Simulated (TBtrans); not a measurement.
# 2 cation layers of cubic ZrO2(001), half an oxygen layer at either face, between Rh(100) leads: one junction, two ways to compute it

The conductance of 2 cation layers of cubic ZrO2(001), half an oxygen layer at either face, between Rh(100) leads, counted for one cell of the surface net, at zero bias, for electrons of each energy, on one geometry (PBE, SIESTA), by DZP basis; SZP basis. SZ, SZP and DZP are atomic-orbital bases of growing size. Both spins are treated alike.

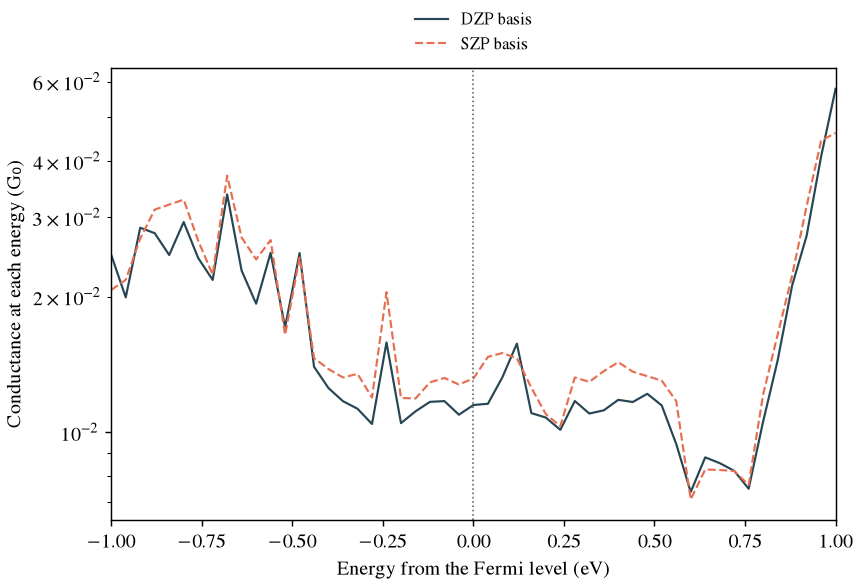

| run | conductance at the Fermi level (G₀ = 2e²/h) |
| --- | --- |
| DZP basis | 0.0115 |
| SZP basis | 0.0132 |

At the Fermi level the conductances lie within 15 % of each other. Elsewhere in the window they part by up to a factor of 1.3. Peaks and dips narrower than the step between energies can be missed or misdrawn.

Wall times in the study that this comes from, which may hold more runs than are used here (TBtrans, transmission, PBE, ZrRh13O2, 32 atoms, k-mesh 8×8×2, transverse mesh 14×14), all on 4 MPI ranks of Arm Neoverse V2, shared host:

| basis | wall time |
| --- | --- |
| DZP | 6.9 min |
| SZP | 2.3 min |

Each time is that of one step. Some steps read the files of earlier runs, which need not all be listed here.
